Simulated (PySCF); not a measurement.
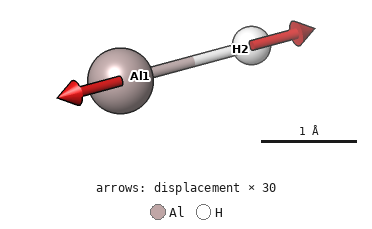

This is a relaxation of AlH. The starting structure is drawn; red arrows show the displacements, magnified 30 times. The two geometries are superimposed by the best rigid fit.

A ball-and-stick model, seen at a tilt.

The start comes from GFN2-xTB.

Theory: PBE0-D3(BJ)/def2-SVP geometry optimisation, gas phase in PySCF 2.14.0, density-fitted response routines. 

Q: What happened in the run?

A: The largest moves after the best rigid fit, 0.026 Å, are those of Al1 and H2. By element the largest moves are Al 0.026 Å, H 0.026 Å. Among the contacts that change: Al1–H2 1.614 → 1.667 Å. After 2 geometry steps the energy has fallen by 0.015 eV.

Cost: the PBE0-D3(BJ)/def2-SVP geometry optimisation behind this (2 atoms in its input) took 1.2 s on one thread (processor not recorded).
